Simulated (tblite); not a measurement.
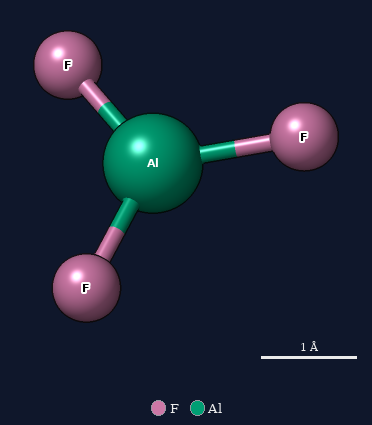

*The structure as given in the input (ball-and-stick view, seen at a tilt). Sticks mark near contacts.*

Bond lengths as drawn: Al–F 1.63 Å.

## Run report: AlF3, frequency calculation

System: AlF3.
Method: GFN2-xTB harmonic vibrations, gas phase (tblite 0.8.0).

## Input
```
{"job": {"kind": "ir", "xc": "GFN2-xTB", "basis": "xTB"}, "charge": 0, "multiplicity": 1}
F     -0.908270    -1.348863    -0.010478
Al     0.006296     0.002136    -0.011507
F      1.633885    -0.110876    -0.000625
F     -0.711444     1.467148    -0.023098
```

The first line tells a small driver script what to run in tblite; the rest is the geometry in Å.

Machine: 1 CPU thread, shared host.

Launch command:
```bash
OMP_NUM_THREADS=1 python <driver script> task.json out
```

## Log
```
mode    cm-1     km/mol
  1     196.2     35.57
  2     196.3     35.67
  3     297.8     90.59
  4     633.5      0.00
  5     893.8    153.76
  6     894.5    153.98
ZPE 18.615  H(298)-E 33.280  G(298)-E -50.681 kJ/mol  S 281.61 J/(mol K)
```

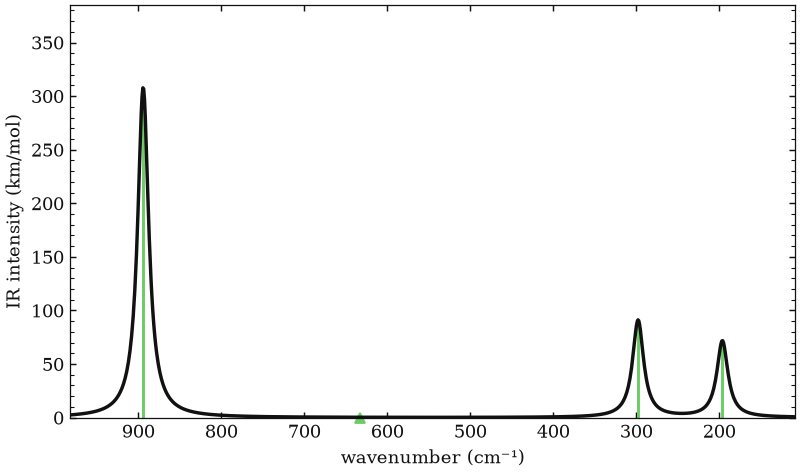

*Harmonic infrared spectrum, unscaled: sticks (degenerate modes added up, dark ones marked on the axis) with a Lorentzian envelope of 16 cm⁻¹ full width, scaled to the tallest stick.*

6 modes from 196 to 894 cm⁻¹, none imaginary. The strongest line is at 894 cm⁻¹ (308 km/mol). All modes, in cm⁻¹ (km/mol): 196 (36), 196 (36), 298 (91), 634 (0.0), 894 (154), 894 (154).

## Results in brief

```json
{"quantity": "outcome", "value": "converged"}
{"quantity": "total energy", "value": "−421.8331 eV"}
{"quantity": "zero-point energy", "value": "4.4490 kcal/mol"}
{"quantity": "peak memory", "value": "0.19 GiB"}
```

Run time: the GFN2-xTB harmonic vibrations run behind this (4 atoms in its input) took 0.08 s on one thread of Arm Neoverse V1. The machine was shared, so the time is rough.
